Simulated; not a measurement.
**Bands, cutoff and cost in G0W0 for GaAs (4H polytype) (P6_3mc)**

How do accuracy and time trade against each other in G0W0 on GaAs (4H polytype) (P6_3mc)?

Method: G0W0 on PBEsol, plane waves, PAW; PAW set soft_1.

### Step 1. Set-up

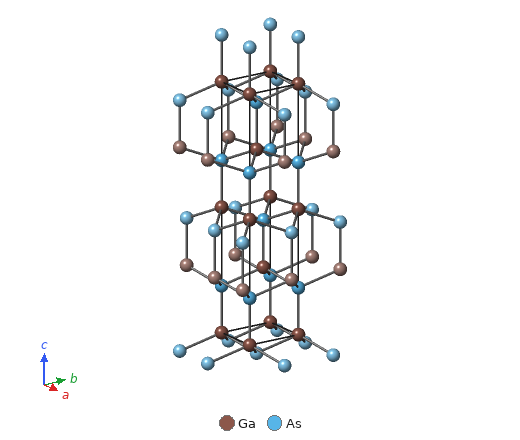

The starting structure, seen slightly off an axis (gallium brown, arsenic blue). Some periodic images of atoms are drawn too.

The structure was relaxed with PBEsol. This is not the form that GaAs usually takes at ambient conditions. The runs that relaxed it are not among those shown.

### Step 2. 88 empty bands, screening to 36 eV

Now the one-shot GW correction: screening in the RPA, then the self-energy of the levels asked for. This step takes PAW set soft_1 files.

input.yaml

```yaml
crystal:
  lattice:
    - [3.9962242475, 0.0, 0.0]
    - [-1.9981121237, 3.4608317175, 0.0]
    - [0.0, 0.0, 13.0929562395]
  atoms:
    - { symbol: Ga, position: [0.0, 0.0, 0.0003025192] }
    - { symbol: Ga, position: [0.3333333333, 0.6666666667, 0.249807979] }
    - { symbol: Ga, position: [0.0, 0.0, 0.5003025192] }
    - { symbol: Ga, position: [0.6666666667, 0.3333333333, 0.749807979] }
    - { symbol: As, position: [0.0, 0.0, 0.1870754393] }
    - { symbol: As, position: [0.3333333333, 0.6666666667, 0.4378140625] }
    - { symbol: As, position: [0.0, 0.0, 0.6870754393] }
    - { symbol: As, position: [0.6666666667, 0.3333333333, 0.9378140625] }
kpoints:
  mp_grid: { grid: [6, 6, 2] }
hamiltonian:
  xc: pbesol
  pseudopotentials: { kind: paw, paw: { folder: soft_1 }, xc_functional: pbe }
scf:
  occupations: { method: fixed }
gw:
  n_empty_bands: 88
  ecut_chi: 36
  qp_bands: [v2, c2]
  qp_kpoints: band_edges
  screening: { model: contour_deformation }
```

Command:

```console
$ dft run input.yaml --threads 8 --pin off --max-ram 17510MiB --backend cpu --events-out ev --progress --plain --runs-dir out
```

Numbers of over 12 decimals in the logs are rounded to 6 here.

The log of the run:

```text
Engine: dft, aarch64-unknown-linux-gnu
Pseudopotentials: kind: paw
Pseudopotential: Ga, paw, valence charge 13, recommended cutoff 420 eV (normal), soft_1/Ga.paw
Pseudopotential: As, paw, valence charge 15, recommended cutoff 420 eV (normal), soft_1/As.paw
Functional definition: PBEsol
  exchange = pbesol_x
  correlation = pbesol_c
Crystal: 8 atoms, lattice volume = 181.079 Å³
Basis set: ecut = 420 eV, 3547 PW (Γ)
Bands: 68, of which v1, the nominal top of the filled ones, is band 56 counted from 1 (55 counted from 0)
Symmetry: 12 space group operations
Space group: P63mc (ITA 186), of the structure as read, at distance tolerance 5.7e-5 Å
k-points: 14 of 72
Non-local potential: Ga, projectors of the file, l = 0: 2, l = 1: 2, l = 2: 3, l = 3: 1
Non-local potential: As, projectors of the file, l = 0: 2, l = 1: 2, l = 2: 3, l = 3: 1
PAW form: soft (Blöchl's): semilocal exchange-correlation on the pseudo side does not see the compensation charge
PAW frozen core: Ga, regenerated for the run's functional, and the local potential with it (the file was generated under x = pbe(κ = 0.804, μ = 0.219515), c = pbe(β = 0.066725))
PAW frozen core: As, regenerated for the run's functional, and the local potential with it (the file was generated under x = pbe(κ = 0.804, μ = 0.219515), c = pbe(β = 0.066725))
PAW one-centre angular grid: Ga, 590 points (default); XC on 64 Gauss nodes
PAW one-centre angular grid: As, 590 points (default); XC on 64 Gauss nodes
Initial density: superposition of atomic densities (chi_scale 0.1, normalization cell, long waves kept (reshape's long-wave potential 0.00 eV rms))
Initial wavefunctions: pseudopotential atomic-orbital guess
Functional: x = pbesol(κ = 0.804, μ = 0.123457), c = pbesol(β = 0.046)
SCF iter   1: F=—  HF=-34227.847796 eV  |F-HF|=—  |Δ(HF+E_count)|=         —  Δρ=4.32e-2  dr2=1.89e0  ethr=3.10e-3  ⟨swp⟩=4.8  Hψ=2957  notcnv=0  defer=129
preconditioner: auto → Resta (q_TF=auto, 2.518 Å⁻¹)  ε∞=3.5  [insulator: Δε(μ)=0.494 eV  Ē_g=14.837 eV  n_scr=52 (ndim 8)  ℏωp=23.4 eV  f_vac=0.009  ε∞_Penn≈3.5]
SCF iter   2: F=—  HF=-34227.557841 eV  |F-HF|=—  |Δ(HF+E_count)|=   2.90e-1  Δρ=2.35e-2  dr2=6.59e-1  ethr=1.69e-3  ⟨swp⟩=2.0  Hψ=1138  notcnv=0  defer=136
SCF iter   3: F=—  HF=-34227.393432 eV  |F-HF|=—  |Δ(HF+E_count)|=   1.64e-1  Δρ=2.55e-3  dr2=1.70e-2  ethr=5.89e-4  ⟨swp⟩=3.0  Hψ=1399  notcnv=0  defer=134
SCF iter   4: F=—  HF=-34227.385852 eV  |F-HF|=—  |Δ(HF+E_count)|=   7.58e-3  Δρ=1.91e-3  dr2=5.58e-3  ethr=1.52e-5  ⟨swp⟩=2.6  Hψ=1426  notcnv=0  defer=139
SCF iter   5: F=—  HF=-34227.388231 eV  |F-HF|=—  |Δ(HF+E_count)|=   2.38e-3  Δρ=6.87e-4  dr2=9.03e-4  ethr=4.99e-6  ⟨swp⟩=2.0  Hψ=1394  notcnv=0  defer=139
SCF iter   6: F=—  HF=-34227.388587 eV  |F-HF|=—  |Δ(HF+E_count)|=   3.56e-4  Δρ=2.50e-4  dr2=8.94e-5  ethr=8.06e-7  ⟨swp⟩=2.0  Hψ=1674  notcnv=0  defer=139
SCF iter   7: F=—  HF=-34227.388632 eV  |F-HF|=—  |Δ(HF+E_count)|=   4.44e-5  Δρ=4.09e-5  dr2=3.53e-6  ethr=7.98e-8  ⟨swp⟩=2.0  Hψ=1623  notcnv=0  defer=92
SCF iter   8: F=—  HF=-34227.388641 eV  |F-HF|=—  |Δ(HF+E_count)|=   9.34e-6  Δρ=1.37e-5  dr2=3.48e-7  ethr=3.15e-9  ⟨swp⟩=2.0  Hψ=1640  notcnv=0  defer=103
SCF iter   9: F=-34227.388642 eV  HF=-34227.388642 eV  |F-HF|=2.22e-8  |Δ(HF+E_count)|=   5.51e-7  Δρ=4.26e-6  dr2=3.63e-8  ethr=8.93e-11  ⟨swp⟩=9.3  Hψ=4053  notcnv=0
SCF 1 converged in 9 iterations: F = -34227.388642 eV  dr2 = 3.63e-8
  greatest PAW one-centre occupation: 0.999 electrons in one spin orbital (limit 2), on the As atom at site 7 (counted from 0), in its partial waves of l = 2
NSCF: frozen V_eff on 14 k-points
G₀W₀ screening: q 1/14
[... further progress lines ...]
SCF converged after 9 iterations
Free energy (F): -34227.388642 eV
Harris-Foulkes:  -34227.388642 eV  (|F-HF|=2.22e-8)
Internal energy: -34227.388642 eV  (E = F + TS)
E sigma→0 (E₀):  -34227.388642 eV
Fermi energy:    7.812898 eV
--- Per-component energies (eV) ---
  E_band       = -1296.393012
  E_kinetic    = 839.545846
  E_local      = -14668.482546  (includes V_loc(G=0)·N_el)
  E_nonlocal   = -1936.060152
  E_hartree    = 8534.987040
  E_xc         = -531.536221
  E_vxc        = -519.554398  (∫ρ·V_xc dr)
  E_paw        = -15693.110182  (= ΣΔE_a)
  E_vpaw       = -2081.817084  (= ΣTr[D̂ρ^β])
  E_aug_tail   = -0.000988  (compensation charges beyond the density's cutoff)
  E_ewald      = -10780.049077
  E_core_change = 7.317637  (= ΣΔE_core)
  E_smearing   = -0.000000  (= −TS)
  E_closure    = 0.000000  (closes the sum)
  Σ components = -34227.388642   (vs F -34227.388642, Δ=0.00e0)
--- Band table (eV; the first three rows and the last of 14) ---
  k-point 0: bands = [... 52 lower, 7.1417, 7.7316, 7.8129, 7.8129, 8.2522, 8.5778, 9.0369, 9.3438, ... 8 higher]
  k-point 1: bands = [... 52 lower, 7.5751, 7.5751, 7.5751, 7.5751, 8.7318, 8.7318, 9.4448, 9.4448, ... 8 higher]
  k-point 2: bands = [... 52 lower, 6.6608, 6.6739, 7.3388, 7.4743, 9.6754, 9.8380, 10.0611, 10.5871, ... 8 higher]
  k-point 13: bands = [... 52 lower, 5.3718, 5.3718, 5.6976, 5.6976, 9.9195, 9.9195, 11.1347, 11.1347, ... 8 higher]
--- G₀W₀: contour deformation, 7 samples at zero and on the imaginary axis and 2 off it, 72 q-points, 88 empty bands' worth ---
  eigenvalues of the whole cell's RPA ε∞ on this k-mesh (on a slab, of 1 + 4πα/V) = 39.7720, 56.3736, 56.3736; static W/v taken at q = 0 is 0.019304
  bands read: the sum over 144 bands ends inside a degenerate multiplet in 1 slot, whose members it reads at an even weight; the widest, k=0: bands 144 to 145 (counted from 1) at 1/2 each
  gw.qp_kpoints: band_edges: 11 of 14 stored k-points solved, in 2 passes; an edge of the gap read off the rows below is read off those points alone
    valence top: of the k-points left out ik 8 came nearest to being solved in a further pass, in band 56 (counted from 1, as in the quasiparticle table): it holds the edge there only if its correction is more favourable than any solved in that band by at least 0.962 eV; those differ by 0.174 eV
    conduction bottom: of the k-points left out ik 9 came nearest to being solved in a further pass, in band 57 (counted from 1, as in the quasiparticle table): it holds the edge there only if its correction is more favourable than any solved in that band by at least 1.076 eV; those differ by 0.800 eV
  `?` marks the rows in doubt; gw_qp.tsv's column doubts and the gw_qp event give each row's grounds
    ik  band        ε_KS         Σx   Σc(E_QP)       V_xc       Z   E_QP_lin       E_QP  E_QP is
     0    55      7.8129   -16.8166     1.6516   -15.4295  0.7529     8.0745     8.0774  root
     0    56      7.8129   -16.8166     1.6516   -15.4295  0.7529     8.0745     8.0774  root
     0    57      8.2522   -12.2014    -2.7616   -16.2393  0.7630     9.4101     9.5285  root ?
     0    58      8.5778    -9.8591    -2.9505   -13.7736  0.7615     9.3906     9.5418  root ?
     1    55      7.5751   -16.6201     1.7115   -15.1530  0.7511     7.8170     7.8195  root
     1    56      7.5751   -16.6201     1.7115   -15.1530  0.7511     7.8170     7.8195  root
     1    57      8.7318    -9.7930    -2.9902   -13.7641  0.7609     9.5595     9.7127  root ?
     1    58      8.7318    -9.7930    -2.9902   -13.7641  0.7609     9.5595     9.7127  root ?
     2    55      7.3388   -16.2306     1.6335   -14.8359  0.7505     7.5751     7.5776  root
     2    56      7.4743   -16.5912     1.7461   -15.0863  0.7505     7.7129     7.7155  root
     2    57      9.6754   -10.7354    -2.9614   -14.7694  0.7555    10.6079    10.7479  root ?
     2    58      9.8380    -9.3763    -3.4114   -13.4827  0.7552    10.6162    10.5329  root ?
     3    55      7.1996   -16.3744     1.8112   -14.7764  0.7481     7.4108     7.4128  root
     3    56      7.1996   -16.3744     1.8112   -14.7764  0.7481     7.4108     7.4128  root
     3    57      9.7199    -9.2833    -3.3901   -13.3731  0.7562    10.5049    10.4196  root ?
     3    58      9.7199    -9.2833    -3.3901   -13.3731  0.7562    10.5049    10.4196  root ?
     4    55      6.4774   -15.6082     1.8472   -13.9184  0.7425     6.6335     6.6347  root
     4    56      6.8807   -16.3214     1.9504   -14.5637  0.7452     7.0716     7.0734  root
     4    57      9.1916    -8.4816    -3.2871   -12.3370  0.7612     9.7989     9.7600  root
     4    58      9.3147    -9.0781    -3.2874   -13.0150  0.7598    10.0275     9.9641  root ?
     5    55      6.5797   -16.1200     2.0266   -14.2548  0.7419     6.7398     6.7411  root
     5    56      6.5797   -16.1200     2.0266   -14.2548  0.7419     6.7398     6.7411  root
     5    57      9.2027    -8.5290    -3.2808   -12.3955  0.7609     9.8316     9.7884  root
     5    58      9.2027    -8.5290    -3.2808   -12.3955  0.7609     9.8316     9.7884  root
     6    55      6.2898   -15.8495     2.0379   -13.9574  0.7397     6.4345     6.4356  root
     6    56      6.6279   -16.2382     2.0415   -14.3705  0.7427     6.8002     6.8016  root
     6    57      8.7963    -9.2568    -3.1947   -13.1030  0.7627     9.5116     9.4477  root ?
     6    58      8.9155    -8.2459    -3.2783   -12.0580  0.7631     9.4806     9.4491  root
     7    55      6.3211   -16.0455     2.1224   -14.0655  0.7392     6.4625     6.4635  root
     7    56      6.3211   -16.0455     2.1224   -14.0655  0.7392     6.4625     6.4635  root
     7    57      9.2014    -8.1758    -3.3392   -12.0462  0.7610     9.7636     9.7325  root
     7    58      9.2014    -8.1758    -3.3392   -12.0462  0.7610     9.7636     9.7325  root
    10    55      5.9142   -15.8182     2.1903   -13.7556  0.7350     6.0410     6.0419  root
    10    56      6.0992   -15.6876     2.0756   -13.7333  0.7370     6.2197     6.2205  root
    10    57      9.6402    -8.3544    -3.4195   -12.3462  0.7592    10.2527    10.2125  root
    10    58      9.9598    -9.2719    -3.3733   -13.3023  0.7558    10.6837    10.6169  root ?
    12    55      5.4844   -15.4116     2.2911   -13.1886  0.7272     5.5521     5.5524  root
    12    56      6.1127   -16.0109     2.1626   -13.9993  0.7377     6.2625     6.2637  root
    12    57      9.9115    -8.7200    -3.5702   -12.9486  0.7564    10.6375    10.5700  root ?
    12    58     10.6982    -8.5301    -3.7009   -12.8616  0.7488    11.3866    11.3288  root ?
    13    55      5.6976   -15.6860     2.2812   -13.4951  0.7302     5.7875     5.7879  root
    13    56      5.6976   -15.6860     2.2812   -13.4951  0.7302     5.7875     5.7879  root
    13    57      9.9195    -7.4555    -3.5049   -11.4370  0.7597    10.4188    10.3960  root
    13    58      9.9195    -7.4555    -3.5049   -11.4370  0.7597    10.4188    10.3960  root
```

It took 46 s on 8 threads of Arm Neoverse V2, shared host; peak memory 1.5 GiB; 5.4 min of CPU time.

Reading the cycles: dr2 is the Hartree energy of the density residual (eV), the measure of convergence; HF is the Harris–Foulkes estimate of the energy, which meets the free energy F at convergence.

This step gave:

| Item | Value |
| --- | --- |
| bands summed | 144 |
| RPA ε∞ on this mesh (eigenvalues) | 39.77, 56.37, 56.37 |
| plane waves in the screening matrix | 79 |
| q-points in the mesh | 72 |
| G0W0 gap on the mesh | 1.370 eV |
| k of the valence top | 0, 0, 0 |
| k of the conduction bottom | 0, -0.5, 0 |
| starting gap on the mesh | 0.4393 eV |
| Z at the valence top | 0.7529 |
| Z at the conduction bottom | 0.7627 |
| least direct G0W0 gap on the computed points | 1.451 eV |

The gap on the mesh goes from 0.44 eV to 1.37 eV, a correction of +0.93 eV, though a band edge has moved to another state. The program marks an edge row as in doubt.

### Step 3. 251 empty bands, screening to 72 eV

Another rung: the empty bands reach about as high as the screening cutoff, so the two stay in balance.

input.yaml: that of step 2 with these lines changed.

```diff
@@ -22,4 +22,4 @@
 gw:
-  n_empty_bands: 88
-  ecut_chi: 36
+  n_empty_bands: 251
+  ecut_chi: 72
   qp_bands: [v2, c2]
```

The log of the run:

```text
[...]
Crystal: 8 atoms, lattice volume = 181.079 Å³
Basis set: ecut = 420 eV, 3547 PW (Γ)
Bands: 68, of which v1, the nominal top of the filled ones, is band 56 counted from 1 (55 counted from 0)
[... 1 set-up line as in the run before ...]
[...]
k-points: 14 of 72
[...]
SCF iter   1: F=—  HF=-34227.847796 eV  |F-HF|=—  |Δ(HF+E_count)|=         —  Δρ=4.32e-2  dr2=1.89e0  ethr=3.10e-3  ⟨swp⟩=4.8  Hψ=2957  notcnv=0  defer=129
[...]
SCF iter   9: F=-34227.388642 eV  HF=-34227.388642 eV  |F-HF|=2.22e-8  |Δ(HF+E_count)|=   5.51e-7  Δρ=4.26e-6  dr2=3.63e-8  ethr=8.93e-11  ⟨swp⟩=9.3  Hψ=4053  notcnv=0
SCF 1 converged in 9 iterations: F = -34227.388642 eV  dr2 = 3.63e-8
[...]
NSCF: frozen V_eff on 14 k-points
G₀W₀ screening: q 1/14
[... further progress lines ...]
SCF converged after 9 iterations
Free energy (F): -34227.388642 eV
[...]
Internal energy: -34227.388642 eV  (E = F + TS)
E sigma→0 (E₀):  -34227.388642 eV
Fermi energy:    7.812898 eV
[...]
--- Band table (eV; the first three rows and the last of 14) ---
  k-point 0: bands = [... 52 lower, 7.1417, 7.7316, 7.8129, 7.8129, 8.2522, 8.5778, 9.0369, 9.3438, ... 8 higher]
  k-point 1: bands = [... 52 lower, 7.5751, 7.5751, 7.5751, 7.5751, 8.7318, 8.7318, 9.4448, 9.4448, ... 8 higher]
  k-point 2: bands = [... 52 lower, 6.6608, 6.6739, 7.3388, 7.4743, 9.6754, 9.8380, 10.0611, 10.5871, ... 8 higher]
  k-point 13: bands = [... 52 lower, 5.3718, 5.3718, 5.6976, 5.6976, 9.9195, 9.9195, 11.1347, 11.1347, ... 8 higher]
[...]
0    55      7.8129   -16.8166     1.2217   -15.4295  0.7457     7.6459     7.6475  root
     0    56      7.8129   -16.8166     1.2217   -15.4295  0.7457     7.6459     7.6475  root
     0    57      8.2522   -12.2014    -3.3791   -16.2393  0.7571     8.9739     8.9110  root ?
     0    58      8.5778    -9.8591    -3.4892   -13.7736  0.7570     9.0270     9.0031  root
     1    55      7.5751   -16.6201     1.2888   -15.1530  0.7442     7.3949     7.3969  root
     1    56      7.5751   -16.6201     1.2888   -15.1530  0.7442     7.3949     7.3969  root
     1    57      8.7318    -9.7930    -3.5388   -13.7641  0.7564     9.1914     9.1642  root
     1    58      8.7318    -9.7930    -3.5388   -13.7641  0.7564     9.1914     9.1642  root
     2    55      7.3388   -16.2306     1.2177   -14.8359  0.7439     7.1599     7.1618  root
[...]
13    55      5.6976   -15.6860     1.9212   -13.4951  0.7251     5.4223     5.4280  root
    13    56      5.6976   -15.6860     1.9212   -13.4951  0.7251     5.4223     5.4280  root
    13    57      9.9195    -7.4555    -3.7697   -11.4370  0.7567    10.1342    10.1312  root
    13    58      9.9195    -7.4555    -3.7697   -11.4370  0.7567    10.1342    10.1312  root
```

Elapsed: 2.7 min, on 8 threads; peak memory 3.4 GiB; 20 min of CPU time.

This step gave:

| Item | Value |
| --- | --- |
| bands summed | 307 |
| RPA ε∞ on this mesh (eigenvalues) | 38.87, 54.74, 54.74 |
| plane waves in the screening matrix | 253 |
| q-points in the mesh | 72 |
| G0W0 gap on the mesh | 1.264 eV |
| k of the valence top | 0, 0, 0 |
| k of the conduction bottom | 0, 0, 0 |
| starting gap on the mesh | 0.4393 eV |
| Z at the valence top | 0.7457 |
| Z at the conduction bottom | 0.7571 |
| least direct G0W0 gap on the computed points | 1.264 eV |

Against the run with 6×6×2 mesh, 88 empty bands, screening to 36 eV, PAW set soft_1 files, the gap moves by −0.11 eV.

### Step 4. 540 empty bands, screening to 120 eV

input.yaml: that of step 3 with these lines changed.

```diff
@@ -22,4 +22,4 @@
 gw:
-  n_empty_bands: 251
-  ecut_chi: 72
+  n_empty_bands: 540
+  ecut_chi: 120.0
   qp_bands: [v2, c2]
```

The log of the run:

```text
[...]
Crystal: 8 atoms, lattice volume = 181.079 Å³
Basis set: ecut = 420 eV, 3547 PW (Γ)
Bands: 68, of which v1, the nominal top of the filled ones, is band 56 counted from 1 (55 counted from 0)
[... 1 set-up line as in the run before ...]
[...]
k-points: 14 of 72
[...]
12    58     10.6982    -8.5301    -4.1672   -12.8616  0.7445    10.8641    10.8624  root
    13    55      5.6976   -15.6860     1.7460   -13.4951  0.7249     5.2297     5.2527  root ?
    13    56      5.6976   -15.6860     1.7460   -13.4951  0.7249     5.2297     5.2527  root ?
    13    57      9.9195    -7.4555    -3.8954   -11.4370  0.7567    10.0059    10.0055  root
    13    58      9.9195    -7.4555    -3.8954   -11.4370  0.7567    10.0059    10.0055  root
[key lines of the parts left out:]
SCF converged after 9 iterations
Free energy (F): -34227.388642 eV
Fermi energy:    7.812898 eV
```

Run time: 16 min. Hardware: 8 threads; peak memory 8.5 GiB.

This step gave:

| Property | Result |
| --- | --- |
| bands summed | 596 |
| RPA ε∞ on this mesh (eigenvalues) | 38.91, 54.79, 54.79 |
| plane waves in the screening matrix | 563 |
| G0W0 gap on the mesh | 1.228 eV |
| k of the valence top | 0, 0, 0 |
| k of the conduction bottom | 0, 0, 0 |
| starting gap on the mesh | 0.4393 eV |
| least direct G0W0 gap on the computed points | 1.228 eV |

Against the run with 6×6×2 mesh, 251 empty bands, screening to 72 eV, PAW set soft_1 files, the gap moves by −0.04 eV.

### Step 5. The runs together

Times are wall times on 8 threads of Arm Neoverse V2, shared host, good to a factor of about two.

| mesh | files | frequency | bands summed | cutoff (eV) | start (eV) | G0W0 (eV) | time | host memory (GiB) |
| --- | --- | --- | --- | --- | --- | --- | --- | --- |
| 6×6×2 | PAW set soft_1 | contour deformation | 144 | 36 | 0.439 | 1.370 | 46 s | 1.5 |
| 6×6×2 | PAW set soft_1 | contour deformation | 307 | 72 | 0.439 | 1.264 | 2.7 min | 3.4 |
| 6×6×2 | PAW set soft_1 | contour deformation | 596 | 120 | 0.439 | 1.228 | 16 min | 8.5 |

How the two edges are built up, in eV (the quasiparticle level is the starting level plus Σx plus Σc less Vxc):

| run | edge | start | Σx | Σc | Vxc | Z | QP |
| --- | --- | --- | --- | --- | --- | --- | --- |
| 144 bands | valence top | 7.81 | -16.82 | 1.65 | -15.43 | 0.75 | 8.08 |
| 144 bands | conduction bottom | 8.80 | -9.26 | -3.19 | -13.10 | 0.76 | 9.45 |
| 307 bands | valence top | 7.81 | -16.82 | 1.22 | -15.43 | 0.75 | 7.65 |
| 307 bands | conduction bottom | 8.25 | -12.20 | -3.38 | -16.24 | 0.76 | 8.91 |
| 596 bands | valence top | 7.81 | -16.82 | 1.00 | -15.43 | 0.74 | 7.43 |
| 596 bands | conduction bottom | 8.25 | -12.20 | -3.63 | -16.24 | 0.76 | 8.66 |

 Where G0W0 reorders the edges (144 bands), the two states listed lie further apart at the start than the starting gap.

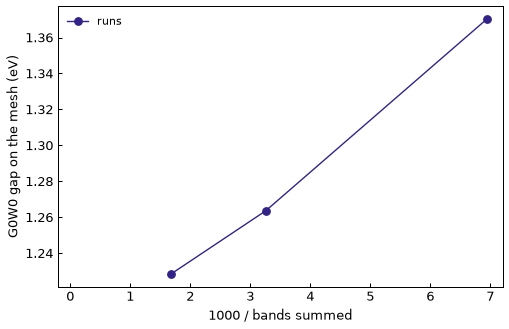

The gap against one over the number of bands.

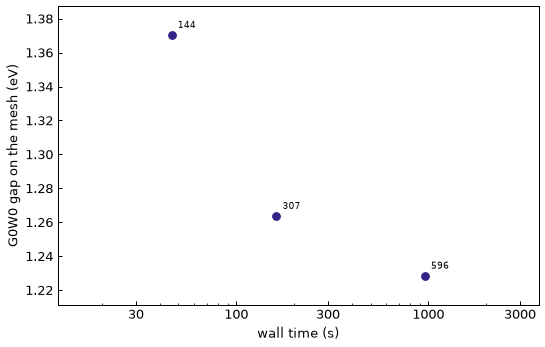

Result against wall time.

### Step 6. Outcome

```json
{"144 bands, 36 eV": "1.370 eV", "307 bands, 72 eV": "1.264 eV", "596 bands, 120 eV": "1.228 eV", "mesh and start": "6×6×2, PBEsol"}
```

**Reading.** From 144 to 596 bands the gap moves by −0.14 eV while the time grows 21-fold. The 6×6×2 mesh is coarse for this cell (its supercell is 24 Å along the shortest edge). The RPA ε∞ on it, from the PBEsol start, is 38.91 and 54.79; such meshes misread the long-range screening, most where the gap is narrow. The RPA ε∞ on this mesh reaches over 25; with a narrow direct gap a coarse mesh can overstate it, and the correction is then too small. The many-body steps are scalar-relativistic: spin-orbit coupling is not in them.

[Paths, hosts, dates, memory and timing lines, banners, echoed tables and standing remarks are left out of the program output.]

[Logs are printed without paths, hosts, clocks, repeated set-up lines and the standing remarks that a program may print on its own settings, such as how far it seeks lower states.]

[Runs of the session that timed out or met a known fault of the program may be left out.]

[Cells called generated may have been cut or substituted from an entry of the Crystallography Open Database or the Materials Project.]

[Hosts, paths, dates, database ids (printed as entryN), source tags and the programs' standing remarks are cut or masked in the printed files.]
